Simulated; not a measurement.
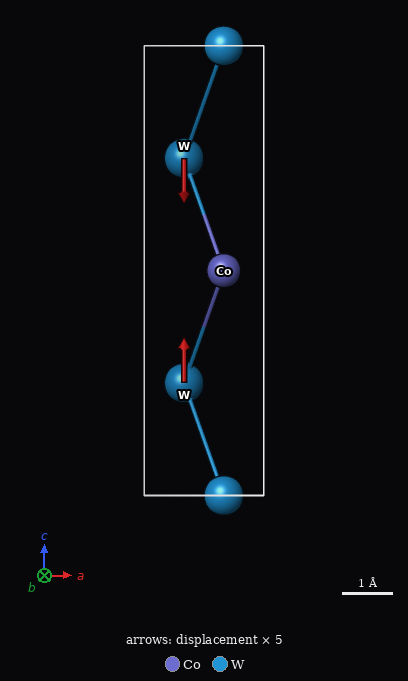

A relaxation of solid CoW3 (a generated structure, set up in P-6m2) (coarse preliminary run). The starting structure is drawn; red arrows show the displacements (the part carried along by the change of the cell is left out), 5 times their true length.

A ball-and-stick model of the cell of the calculation, seen along the b axis.

These are results of an electronic-structure code, DFT PBE, scalar-relativistic, plane waves, PAW, not measurements.

The input:
```yaml
crystal:
  lattice:
    - [2.80432754, 0.0, 0.0]
    - [-1.40216377, 2.42861889, 0.0]
    - [0.0, 0.0, 9.1691041]
  atoms:
    - { symbol: Co, position: [0.66666667, 0.33333333, 0.5], spin: 3.0 }
    - { symbol: W, position: [0.33333333, 0.66666667, 0.75] }
    - { symbol: W, position: [0.33333333, 0.66666667, 0.25] }
    - { symbol: W, position: [0.66666667, 0.33333333, 0.0] }
basis:
  ecutwfc: 420
kpoints:
  mp_grid: { grid: [6, 6, 2] }
hamiltonian:
  xc: pbe
scf:
  occupations: { method: gaussian, width: 0.1 }
  lower_state_search: "off"
output:
  forces: true
  stress: true
  eigenvalues: true
  populations: true
magnetization:
  spin_polarized: true
relax:
  adjacent_minimum: "off"
  f_tol: 0.04
  max_steps: 70
  cell: { stress_tol: 0.4 }
```

Run as
```bash
dft run input.yaml --threads 1 --pin off --max-ram 2560MiB --backend cpu --events-out ev --progress --plain --runs-dir out
```

Which element moves most?

Answer. Tungsten: up to 0.19 Å, against 0.00 Å for cobalt.

What happened in the run?

Answer. The largest moves relative to the cell, 0.19 Å, are those of W2 and W3. W2 goes along −c. Co stays in place. The volume changes by −3.4 %, with a = b 2.804 → 2.765 Å (−1.4 %), c 9.169 → 9.118 Å (−0.6 %). Some distances before and after: Co1–W2 2.806 → 2.628 Å, W2–W4 2.806 → 2.942 Å, Co1–Co1 2.804 → 2.765 Å, W2–W2 2.804 → 2.765 Å. The space group stays P-6m2 (No. 187). Over 3 accepted moves (4 points after the start) the energy falls by 0.622 eV per cell of the calculation. Largest force component: 2.7 eV/Å at the start, 0.016 eV/Å at the end. The pressure goes from −3.32 to −0.12 GPa. At 1 point the geometry stayed and the basis and grid were re-selected for the new cell (energy shift of 1.0 meV per cell of the calculation at most each time). Cost: 110 s on 1 thread of Intel(R) Xeon(R) Processor @ 2.50GHz (Skylake/Cascade Lake), on a shared host, peak memory 0.38 GiB.

Limits of the set-up: the k-point mesh is coarse for a cell with partly filled bands.
